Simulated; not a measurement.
# SnAu4: geometry relaxation (part 1 of 4)

System: SnAu4 (20 atoms in the cell).
Method: DFT r2SCAN, scalar-relativistic, plane waves, PAW, no spin polarisation.

The structure was built on a prototype by a generator; it need not be a known phase. It belongs to a series of runs on one base structure; here: elements placed on the fcc lattice with unlike neighbours. Figures and captions count atoms from 1; the log counts them from 0 in places.

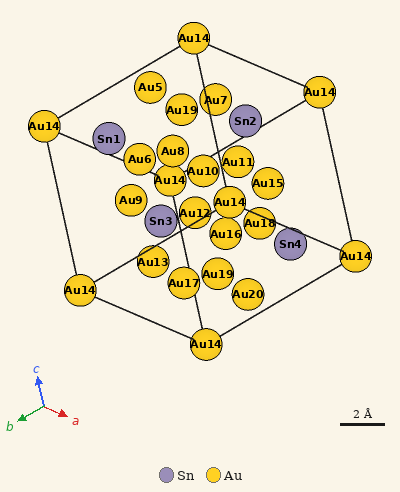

The structure as given in the input (spheres-only view of the cell of the calculation, seen at an oblique angle; atoms are numbered from 1 in the order of the input). An atom can appear more than once, as a periodic image.

The input:
```yaml
crystal:
  lattice:
    - [-6.46330407, 4.30886938, 2.15443469]
    - [6.46330407, 4.30886938, -2.15443469]
    - [-2.15443469, -4.30886938, -6.46330407]
  atoms:
    - { symbol: Sn, position: [0.1017089168, 0.6987875988, 0.798202928] }
    - { symbol: Sn, position: [0.6020944436, 0.2047821609, 0.8050578554] }
    - { symbol: Sn, position: [0.6956003437, 0.8993601651, 0.598715991] }
    - { symbol: Sn, position: [0.8974761565, 0.2976529598, 0.2018152586] }
    - { symbol: Au, position: [0.0522660931, 0.3537693528, 0.9079287245] }
    - { symbol: Au, position: [0.549592162, 0.8466505003, 0.8989452607] }
    - { symbol: Au, position: [0.1510453601, 0.0495149725, 0.7035398751] }
    - { symbol: Au, position: [0.200510676, 0.4035217339, 0.5963396246] }
    - { symbol: Au, position: [0.2478618913, 0.7465919728, 0.4953607584] }
    - { symbol: Au, position: [0.6502893726, 0.5525654878, 0.7030778434] }
    - { symbol: Au, position: [0.2949014953, 0.0955175029, 0.3958498067] }
    - { symbol: Au, position: [0.350565217, 0.4528819541, 0.2958324651] }
    - { symbol: Au, position: [0.3964252811, 0.7961147459, 0.1980543563] }
    - { symbol: Au, position: [0.9986852705, 0.9963428677, 0.9987961797] }
    - { symbol: Au, position: [0.7481110205, 0.2520416185, 0.4978084532] }
    - { symbol: Au, position: [0.7980997081, 0.6013391555, 0.3958717762] }
    - { symbol: Au, position: [0.8514472001, 0.9490678001, 0.2992680826] }
    - { symbol: Au, position: [0.4521157923, 0.1529769034, 0.1037847197] }
    - { symbol: Au, position: [0.5022862757, 0.5008951422, 3.66191e-05] }
    - { symbol: Au, position: [0.9486547285, 0.6497613532, 0.1011897405] }
  symmetry: { detect: false }
basis:
  ecutwfc: 500
kpoints:
  mp_grid: { grid: [2, 2, 2], shift: [0.5, 0.5, 0.5] }
hamiltonian:
  xc: r2scan
scf:
  occupations: { method: gaussian, width: 0.1 }
  lower_state_search: "off"
output:
  forces: true
  stress: true
  eigenvalues: true
relax:
  adjacent_minimum: "off"
  f_tol: 0.04
  max_steps: 50
  cell: { stress_tol: 0.3 }
```

Hardware: 4 threads of Arm Neoverse V1, 24 GiB of memory available, shared host.

Run as:
```bash
dft run input.yaml --threads 4 --pin off --max-ram 9216MiB --backend cpu --events-out ev --progress --plain --runs-dir out
```

What the program printed:
```
Engine: dft, aarch64-unknown-linux-gnu
Pseudopotentials: kind: paw
Pseudopotential: Sn, paw, valence charge 14, recommended cutoff 500 eV (meta_gga), Sn.paw
Pseudopotential: Au, paw, valence charge 19, recommended cutoff 500 eV (meta_gga), Au.paw
Functional definition: r2SCAN
  parameter k0 = 0.174
  parameter k1 = 0.065
  parameter a1 = 4.9479
  exchange = r2scan_x(k0 = k0, k1 = k1, a1 = a1)
  correlation = r2scan_c
Crystal: 20 atoms, lattice volume = 400.000 Å³
Basis set: ecut = 500 eV, 10207 PW (Γ), exchange–correlation on 240×240×240 points (64 copies of the dense FFT grid, shifted against one another)
Bands: 216, of which v1, the nominal top of the filled ones, is band 180 counted from 1 (179 counted from 0)
Symmetry: 1 space group operations
k-points: 4 of 8 (time reversal used)
Non-local potential: Sn, projectors of the file, l = 0: 2, l = 1: 2, l = 2: 2, l = 3: 2
Non-local potential: Au, projectors of the file, l = 0: 3, l = 1: 2, l = 2: 2, l = 3: 1
PAW form: soft (Blöchl's): semilocal exchange-correlation on the pseudo side does not see the compensation charge
PAW frozen core: Sn, regenerated for the run's functional (the file was generated under x = pbe(κ = 0.804, μ = 0.2195149727645171), c = pbe(β = 0.06672455060314922))
PAW frozen core: Au, regenerated for the run's functional (the file was generated under x = pbe(κ = 0.804, μ = 0.2195149727645171), c = pbe(β = 0.06672455060314922))
PAW one-centre angular grid: Sn, 590 points (default); XC on 249 of its mesh's 2787 points in the sphere
PAW one-centre angular grid: Au, 590 points (default); XC on 160 Gauss nodes
Initial density: superposition of atomic densities (neutral atoms: chi_scale 0, normalization atom), corrected by the library's trained network
Initial wavefunctions: pseudopotential atomic-orbital guess
Functional: x = r2scan, c = r2scan; τ floored in thin density (d = 2e-4 eV/Å³)
SCF iter   1: F=-234768.662144 eV  HF=-234769.651239 eV  |F-HF|=9.89e-1  |Δ(HF+E_count)|=         —  Δρ=1.47e-2  dr2=1.29e0  dr2_τ=5.99e-2  ethr=1.77e-3  ⟨swp⟩=5.2  Hψ=3095  notcnv=0  defer=52
preconditioner: auto → Kerker (q_TF=auto, 2.681 Å⁻¹)  [metal: Δε(μ)=0.164 eV  Ē_g=12.545 eV  σ=0.100 eV  W_gap=0.49  n_scr=138 (ndim 8)  ℏωp=28.3 eV  f_vac=0.000  D(μ)=7.99/eV (n_scr^D=46)]
SCF iter   2: F=-234769.294703 eV  HF=-234769.458335 eV  |F-HF|=1.64e-1  |Δ(HF+E_count)|=   1.93e-1  Δρ=5.56e-3  dr2=2.54e-1  dr2_τ=2.44e-2  ethr=3.58e-4  ⟨swp⟩=3.0  Hψ=1404  notcnv=0  defer=113
SCF iter   3: F=-234769.421362 eV  HF=-234769.446523 eV  |F-HF|=2.52e-2  |Δ(HF+E_count)|=   1.18e-2  Δρ=2.09e-3  dr2=4.43e-2  dr2_τ=6.58e-4  ethr=7.05e-5  ⟨swp⟩=2.5  Hψ=1103  notcnv=0  defer=113
SCF iter   4: F=-234769.445330 eV  HF=-234769.446973 eV  |F-HF|=1.64e-3  |Δ(HF+E_count)|=   4.50e-4  Δρ=7.35e-4  dr2=3.79e-3  dr2_τ=8.81e-5  ethr=1.23e-5  ⟨swp⟩=2.0  Hψ=1136  notcnv=0  defer=113
SCF iter   5: F=-234769.446848 eV  HF=-234769.447153 eV  |F-HF|=3.05e-4  |Δ(HF+E_count)|=   1.80e-4  Δρ=2.84e-4  dr2=5.70e-4  dr2_τ=4.12e-5  ethr=1.05e-6  ⟨swp⟩=2.0  Hψ=1149  notcnv=0  defer=113
SCF iter   6: F=-234769.447144 eV  HF=-234769.447153 eV  |F-HF|=9.23e-6  |Δ(HF+E_count)|=   1.91e-7  Δρ=7.85e-5  dr2=3.29e-5  dr2_τ=4.05e-6  ethr=1.58e-7  ⟨swp⟩=2.0  Hψ=1149  notcnv=0  defer=113
SCF iter   7: F=-234769.446019 eV  HF=-234769.446019 eV  |F-HF|=7.91e-7  |Δ(HF+E_count)|=   1.13e-3  Δρ=3.31e-5  dr2=6.54e-6  dr2_τ=4.37e-7  ethr=9.14e-9  ⟨swp⟩=2.0  Hψ=1469  notcnv=0  defer=116
SCF iter   8: F=-234769.446021 eV  HF=-234769.446021 eV  |F-HF|=1.61e-7  |Δ(HF+E_count)|=   1.74e-6  Δρ=9.27e-6  dr2=5.65e-7  dr2_τ=2.88e-8  ethr=1.82e-9  ⟨swp⟩=2.0  Hψ=1133  notcnv=0  defer=116
SCF iter   9: F=-234769.446021 eV  HF=-234769.446021 eV  |F-HF|=5.03e-9  |Δ(HF+E_count)|=   1.13e-7  Δρ=2.46e-6  dr2=3.93e-8  dr2_τ=2.92e-9  ethr=2.78e-11  ⟨swp⟩=11.0  Hψ=4218  notcnv=0
SCF 1 converged in 9 iterations: F = -234769.446021 eV  dr2 = 3.93e-8
  greatest PAW one-centre occupation: 1.003 electrons in one spin orbital (limit 2), on the Au atom at site 18 (counted from 0), in its partial waves of l = 0
relax step   1: F+E_penalty+E_count = -234769.44602122 eV  Δ(F+E_penalty+E_count) = +0.000e0 eV  max|allowed force component| = 1.061e0 eV/Å  Δτ_max = 0.0000 Å  P = -6.336 GPa  Ω = 400.000 Å³  (9 SCF iters, dr2 threshold 1.00e-7 eV, accepted)
Crystal: 20 atoms, lattice volume = 354.997 Å³
Basis set: ecut = 500 eV, 8969 PW (Γ), exchange–correlation on 240×240×240 points (64 copies of the dense FFT grid, shifted against one another)
Initial density: handed on by an earlier stage of this run
Initial wavefunctions: those handed on with the density
iter 1 solved again at ethr=4.10e-4 eV; its pass at ethr=3.10e-3 eV (dr2=1.47e0 eV) is discarded
SCF iter   1: F=-234768.647557 eV  HF=-234763.544600 eV  |F-HF|=5.10e0  |Δ(HF+E_count)|=         —  Δρ=1.55e-2  dr2=1.48e0  dr2_τ=1.29e1  ethr=4.10e-4  ⟨swp⟩=3.0  Hψ=4077  notcnv=0
preconditioner: auto → Kerker (q_TF=auto, 2.735 Å⁻¹)  [metal: Δε(μ)=0.040 eV  Ē_g=13.404 eV  σ=0.100 eV  W_gap=0.22  n_scr=122 (ndim 8)  ℏωp=30.0 eV  f_vac=0.000  D(μ)=6.86/eV (n_scr^D=42)]
SCF iter   2: F=-234769.529954 eV  HF=-234769.755796 eV  |F-HF|=2.26e-1  |Δ(HF+E_count)|=    6.21e0  Δρ=6.18e-3  dr2=3.16e-1  dr2_τ=1.68e-2  ethr=4.10e-4  ⟨swp⟩=2.8  Hψ=1469  notcnv=0
SCF iter   3: F=-234769.663972 eV  HF=-234769.732061 eV  |F-HF|=6.81e-2  |Δ(HF+E_count)|=   2.37e-2  Δρ=2.73e-3  dr2=9.04e-2  dr2_τ=1.23e-3  ethr=8.79e-5  ⟨swp⟩=1.0  Hψ=1012  notcnv=0  defer=1
SCF iter   4: F=-234769.716865 eV  HF=-234769.718877 eV  |F-HF|=2.01e-3  |Δ(HF+E_count)|=   1.32e-2  Δρ=8.51e-4  dr2=4.13e-3  dr2_τ=1.65e-4  ethr=2.51e-5  ⟨swp⟩=2.0  Hψ=1220  notcnv=0  defer=1
SCF iter   5: F=-234769.718514 eV  HF=-234769.718665 eV  |F-HF|=1.52e-4  |Δ(HF+E_count)|=   2.11e-4  Δρ=2.65e-4  dr2=4.95e-4  dr2_τ=4.39e-5  ethr=1.15e-6  ⟨swp⟩=2.0  Hψ=1237  notcnv=0  defer=1
SCF iter   6: F=-234769.717626 eV  HF=-234769.717644 eV  |F-HF|=1.84e-5  |Δ(HF+E_count)|=   1.02e-3  Δρ=1.10e-4  dr2=7.98e-5  dr2_τ=2.49e-6  ethr=1.38e-7  ⟨swp⟩=2.0  Hψ=1221  notcnv=0  defer=1
SCF iter   7: F=-234769.717666 eV  HF=-234769.717666 eV  |F-HF|=1.40e-7  |Δ(HF+E_count)|=   2.14e-5  Δρ=3.11e-5  dr2=5.08e-6  dr2_τ=4.32e-7  ethr=2.22e-8  ⟨swp⟩=2.0  Hψ=1141  notcnv=0  defer=1
SCF iter   8: F=-234769.717667 eV  HF=-234769.717668 eV  |F-HF|=2.82e-7  |Δ(HF+E_count)|=   2.07e-6  Δρ=1.09e-5  dr2=8.34e-7  dr2_τ=6.23e-8  ethr=5.56e-10  ⟨swp⟩=10.0  Hψ=4222  notcnv=0
SCF 2 converged in 8 iterations: F = -234769.717667 eV  dr2 = 8.34e-7
  greatest PAW one-centre occupation: 1.003 electrons in one spin orbital (limit 2), on the Au atom at site 12 (counted from 0), in its partial waves of l = 0
relax step   2: F+E_penalty+E_count = -234769.71766734 eV  Δ(F+E_penalty+E_count) = -2.716e-1 eV  max|allowed force component| = 5.372e-1 eV/Å  Δτ_max = 0.1819 Å  P = +9.072 GPa  Ω = 354.997 Å³  energy of the carried Pulay correction = +1.722e-2 eV  (8 SCF iters, dr2 threshold 2.00e-6 eV, accepted)
[... from here on the SCF iterations and repeated set-up lines of each step are left out, up to the last step ...]
SCF 3 converged in 8 iterations: F = -234770.340164 eV  dr2 = 8.46e-7
relax step   3: F+E_penalty+E_count = -234770.34016361 eV  Δ(F+E_penalty+E_count) = -6.225e-1 eV  max|allowed force component| = 1.222e-1 eV/Å  Δτ_max = 0.0382 Å  P = -1.333 GPa  Ω = 381.372 Å³  energy of the carried Pulay correction = +6.885e-3 eV  (8 SCF iters, dr2 threshold 2.00e-6 eV, accepted)
SCF 4 converged in 8 iterations: F = -234770.446215 eV  dr2 = 5.31e-7
relax step   4: F+E_penalty+E_count = -234770.44621460 eV  Δ(F+E_penalty+E_count) = -1.061e-1 eV  max|allowed force component| = 3.189e-1 eV/Å  Δτ_max = 0.1356 Å  P = +0.443 GPa  Ω = 377.714 Å³  energy of the carried Pulay correction = +8.276e-3 eV  (8 SCF iters, dr2 threshold 2.00e-6 eV, accepted)
SCF 5 converged in 7 iterations: F = -234770.488507 eV  dr2 = 6.72e-7
relax step   5: F+E_penalty+E_count = -234770.48850749 eV  Δ(F+E_penalty+E_count) = -4.229e-2 eV  max|allowed force component| = 8.875e-2 eV/Å  Δτ_max = 0.0673 Å  P = +0.058 GPa  Ω = 377.937 Å³  energy of the carried Pulay correction = +8.191e-3 eV  (7 SCF iters, dr2 threshold 2.00e-6 eV, accepted)
SCF 6 converged in 9 iterations: F = -234770.574151 eV  dr2 = 4.33e-7
relax step   6: F+E_penalty+E_count = -234770.57415104 eV  Δ(F+E_penalty+E_count) = -8.564e-2 eV  max|allowed force component| = 1.554e-1 eV/Å  Δτ_max = 0.1878 Å  P = -0.247 GPa  Ω = 381.622 Å³  energy of the carried Pulay correction = +6.791e-3 eV  (9 SCF iters, dr2 threshold 4.92e-7 eV, accepted)
SCF 7 converged in 9 iterations: F = -234770.639221 eV  dr2 = 5.92e-7
relax step   7: F+E_penalty+E_count = -234770.63922101 eV  Δ(F+E_penalty+E_count) = -6.507e-2 eV  max|allowed force component| = 1.271e-1 eV/Å  Δτ_max = 0.1335 Å  P = +0.388 GPa  Ω = 382.441 Å³  energy of the carried Pulay correction = +6.481e-3 eV  (9 SCF iters, dr2 threshold 1.51e-6 eV, accepted)
SCF 8 converged in 9 iterations: F = -234770.646902 eV  dr2 = 7.64e-7
relax step   8: F+E_penalty+E_count = -234770.64690208 eV  Δ(F+E_penalty+E_count) = -7.681e-3 eV  max|allowed force component| = 3.213e-1 eV/Å  Δτ_max = 0.1931 Å  P = +0.747 GPa  Ω = 385.560 Å³  energy of the carried Pulay correction = +5.309e-3 eV  (9 SCF iters, dr2 threshold 1.01e-6 eV, accepted)
SCF 9 converged in 7 iterations: F = -234770.690640 eV  dr2 = 1.60e-6
relax step   9: F+E_penalty+E_count = -234770.69063974 eV  Δ(F+E_penalty+E_count) = -4.374e-2 eV  max|allowed force component| = 1.797e-1 eV/Å  Δτ_max = 0.1075 Å  P = -0.150 GPa  Ω = 388.232 Å³  energy of the carried Pulay correction = +4.312e-3 eV  (7 SCF iters, dr2 threshold 2.00e-6 eV, accepted)
SCF 10 converged in 9 iterations: F = -234770.819788 eV  dr2 = 5.36e-7
relax step  10: F+E_penalty+E_count = -234770.81978813 eV  Δ(F+E_penalty+E_count) = -1.291e-1 eV  max|allowed force component| = 1.038e-1 eV/Å  Δτ_max = 0.2000 Å  P = +0.087 GPa  Ω = 390.883 Å³  energy of the carried Pulay correction = +3.329e-3 eV  (9 SCF iters, dr2 threshold 2.00e-6 eV, accepted)
SCF 11 converged in 9 iterations: F = -234770.935977 eV  dr2 = 4.59e-7
relax step  11: F+E_penalty+E_count = -234770.93597714 eV  Δ(F+E_penalty+E_count) = -1.162e-1 eV  max|allowed force component| = 1.648e-1 eV/Å  Δτ_max = 0.1950 Å  P = -0.199 GPa  Ω = 394.801 Å³  energy of the carried Pulay correction = +1.889e-3 eV  (9 SCF iters, dr2 threshold 6.73e-7 eV, accepted)
SCF 12 converged in 10 iterations: F = -234771.004489 eV  dr2 = 1.77e-7
relax step  12: F+E_penalty+E_count = -234771.00448868 eV  Δ(F+E_penalty+E_count) = -6.851e-2 eV  max|allowed force component| = 2.458e-1 eV/Å  Δτ_max = 0.1924 Å  P = -0.394 GPa  Ω = 396.615 Å³  energy of the carried Pulay correction = +1.227e-3 eV  (10 SCF iters, dr2 threshold 1.70e-6 eV, accepted)
SCF 13 converged in 8 iterations: F = -234771.007753 eV  dr2 = 7.55e-7
relax step  13: F+E_penalty+E_count = -234771.00775338 eV  Δ(F+E_penalty+E_count) = -3.265e-3 eV  max|allowed force component| = 1.967e-1 eV/Å  Δτ_max = 0.2000 Å  P = +0.271 GPa  Ω = 394.477 Å³  energy of the carried Pulay correction = +2.008e-3 eV  (8 SCF iters, dr2 threshold 2.00e-6 eV, accepted)
SCF 14 converged in 9 iterations: F = -234771.044961 eV  dr2 = 1.11e-6
relax step  14: F+E_penalty+E_count = -234771.04496058 eV  Δ(F+E_penalty+E_count) = -3.721e-2 eV  max|allowed force component| = 7.450e-2 eV/Å  Δτ_max = 0.0957 Å  P = -0.042 GPa  Ω = 395.314 Å³  energy of the carried Pulay correction = +1.702e-3 eV  (9 SCF iters, dr2 threshold 2.00e-6 eV, accepted)
SCF 15 converged in 8 iterations: F = -234771.047186 eV  dr2 = 6.07e-8
relax step  15: F+E_penalty+E_count = -234771.04718645 eV  Δ(F+E_penalty+E_count) = -2.226e-3 eV  max|allowed force component| = 1.143e-2 eV/Å  Δτ_max = 0.0341 Å  P = +0.055 GPa  Ω = 395.025 Å³  energy of the carried Pulay correction = +1.807e-3 eV  (8 SCF iters, dr2 threshold 3.47e-7 eV, accepted)
Initial wavefunctions: pseudopotential atomic-orbital guess (no wavefunctions were taken with the density)
iter 1 solved again at ethr=1.19e-7 eV; its pass at ethr=3.10e-3 eV (dr2=4.30e-4 eV) is discarded
SCF iter   1: F=-234771.049269 eV  HF=-234770.954801 eV  |F-HF|=9.45e-2  |Δ(HF+E_count)|=         —  Δρ=1.78e-3  dr2=2.50e-4  dr2_τ=1.27e-4  ethr=1.19e-7  ⟨swp⟩=4.0  Hψ=5239  notcnv=0
preconditioner: auto → Resta (q_TF=auto, 2.686 Å⁻¹)  ε∞=5.9  [insulator: Δε(μ)=0.097 eV  Ē_g=12.793 eV  σ=0.100 eV  W_gap=0.51  n_scr=126 (ndim 8)  ℏωp=28.5 eV  f_vac=0.004  D(μ)=4.81/eV (n_scr^D=16)  ε∞_Penn≈5.9]
SCF iter   2: F=-234771.049541 eV  HF=-234771.022650 eV  |F-HF|=2.69e-2  |Δ(HF+E_count)|=   6.78e-2  Δρ=8.99e-4  dr2=6.07e-5  dr2_τ=1.78e-3  ethr=6.94e-8  ⟨swp⟩=2.0  Hψ=1324  notcnv=0
SCF iter   3: F=-234771.049664 eV  HF=-234771.049605 eV  |F-HF|=5.95e-5  |Δ(HF+E_count)|=   2.70e-2  Δρ=4.64e-5  dr2=1.88e-6  dr2_τ=3.56e-6  ethr=1.69e-8  ⟨swp⟩=2.0  Hψ=1342  notcnv=0
SCF iter   4: F=-234771.050376 eV  HF=-234771.050374 eV  |F-HF|=2.41e-6  |Δ(HF+E_count)|=   7.69e-4  Δρ=1.33e-5  dr2=3.68e-7  dr2_τ=1.21e-7  ethr=5.21e-10  ⟨swp⟩=2.0  Hψ=1466  notcnv=0
SCF iter   5: F=-234771.050376 eV  HF=-234771.050376 eV  |F-HF|=1.08e-7  |Δ(HF+E_count)|=   2.48e-6  Δρ=5.78e-6  dr2=1.27e-7  dr2_τ=1.41e-8  ethr=1.02e-10  ⟨swp⟩=2.0  Hψ=1554  notcnv=0
SCF iter   6: F=-234771.050376 eV  HF=-234771.050376 eV  |F-HF|=7.77e-9  |Δ(HF+E_count)|=   1.62e-7  Δρ=1.56e-6  dr2=1.07e-8  dr2_τ=9.54e-10  ethr=3.53e-11  ⟨swp⟩=2.0  Hψ=1457  notcnv=0
SCF iter   7: F=-234771.050376 eV  HF=-234771.050376 eV  |F-HF|=1.89e-9  |Δ(HF+E_count)|=   9.05e-9  Δρ=7.14e-7  dr2=2.38e-9  dr2_τ=1.32e-10  ethr=2.00e-12  ⟨swp⟩=5.0  Hψ=2902  notcnv=0
SCF 16 converged in 7 iterations: F = -234771.050376 eV  dr2 = 2.38e-9
relax step  16: F+E_penalty+E_count = -234771.05037619 eV  Δ(F+E_penalty+E_count) = -3.190e-3 eV  max|allowed force component| = 1.168e-2 eV/Å  Δτ_max = 0.0000 Å  P = +0.058 GPa  Ω = 395.025 Å³  stress off target by 1.34e-1 GPa  SCF on the basis re-selected at this cell (its energy is not comparable with the rows above)  (7 SCF iters)
```

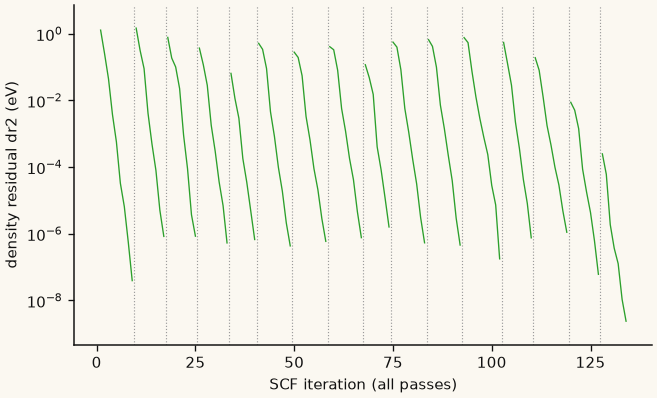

Convergence of the self-consistent field: density residual dr2 against the SCF iteration. The dotted lines part the SCF passes of the relaxation: geometry steps, rejected trials and re-solves on a re-selected basis. The 16 passes take 7 to 10 iterations each, 134 in all.

Run time: the r2SCAN cell relaxation behind this (20 atoms in its input) took 12 min on 4 threads of Arm Neoverse V1. The machine was shared, and the program was a development build.
